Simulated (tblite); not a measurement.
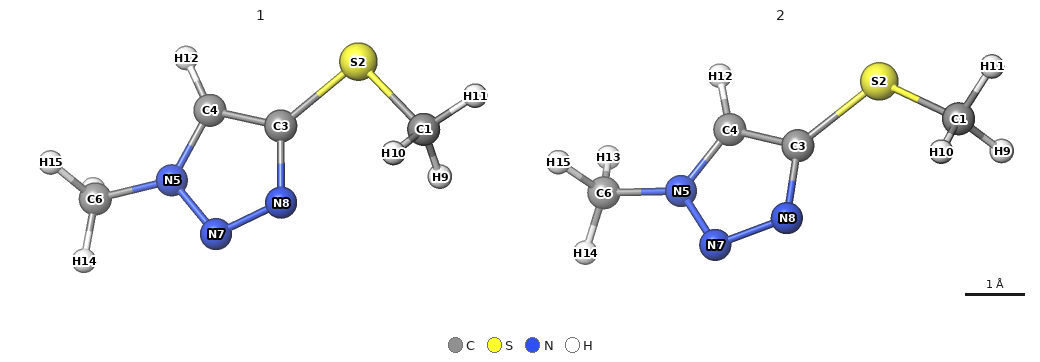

Two geometries of C$_{4}$H$_{7}$N$_{3}$S, drawn at one scale. One is the start of a relaxation, the other its converged end. Style: ball-and-stick. Shown from a free direction.

Method: tblite 0.8.0, GFN2-xTB geometry optimisation, gas phase. 

### Which geometry has the lower energy?

Structure 1 is the relaxed one. The atom that moves furthest after the best rigid fit is H9 (0.84 Å). By element the largest moves are H 0.84 Å, N 0.46 Å, S 0.35 Å, C 0.34 Å. Some distances before and after: N7–N8 1.348 → 1.281 Å, C1–H11 1.118 → 1.085 Å, S2–C3 1.769 → 1.742 Å, C1–S2 1.789 → 1.814 Å. Among the angles between lasting bonds that change: C1–S2–C3 114.6° → 98.7°, C3–C4–H12 124.2° → 132.2°, C6–N5–N7 129.2° → 121.6°. Among other motions, torsion angles change about N5–C6 by about 30°, C1–S2 by about 25°. After 76 geometry steps the energy has fallen by 60.9 kJ/mol.

The GFN2-xTB geometry optimisation behind this (15 atoms in its input) took 0.51 s (wall time) on one thread of Arm Neoverse V1, with a peak memory of 0.18 GiB. The host was shared with other jobs.
